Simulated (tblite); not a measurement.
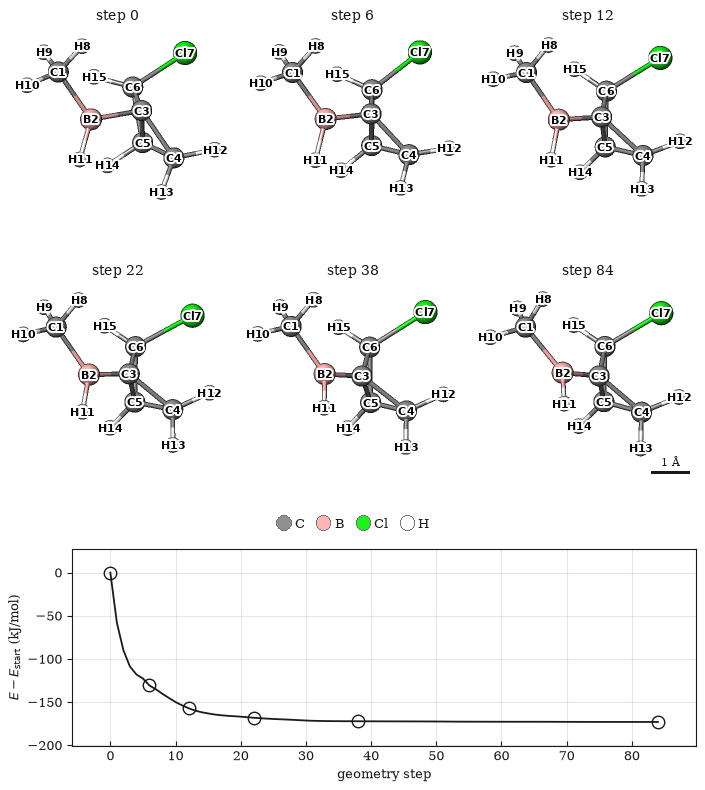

Frames of a relaxation of C5H8BCl, marked on the history of the run. The picture is a ball-and-stick view, seen from a free direction.

These are results of GFN2-xTB geometry optimisation, gas phase in tblite 0.8.0, not measurements. 

### Describe the path.

H11 moves most after the best rigid fit: 0.91 Å. By element the largest moves are H 0.91 Å, C 0.43 Å, Cl 0.40 Å, B 0.31 Å. Some distances before and after: B2–C3 1.607 → 1.518 Å, C5–H14 1.124 → 1.071 Å, C4–H12 1.122 → 1.082 Å, C3–C5 1.554 → 1.522 Å. Among the angles between lasting bonds that change: B2–C3–C5 111.7° → 139.3°, C3–C5–H14 110.9° → 130.9°, B2–C3–C6 113.3° → 133.3°. Among other motions, torsion angles change about C1–B2 by about 35°. Over 84 geometry steps the energy falls by 172.9 kJ/mol. From step 0 to 6: H15 moves most (0.23 Å), energy −130.7 kJ/mol. From step 6 to 12: H12 moves most (0.26 Å), energy −26.4 kJ/mol. From step 12 to 22: H11 moves most (0.22 Å), energy −11.0 kJ/mol. From step 22 to 38: H11 moves most (0.28 Å), energy −4.05 kJ/mol. From step 38 to 84: H11 moves most (0.21 Å), energy −0.78 kJ/mol.

The GFN2-xTB geometry optimisation behind this (15 atoms in its input) needed 0.81 s (wall time) on one thread of Arm Neoverse N1, with a peak memory of 0.18 GiB. The host was shared, so the time is rough.
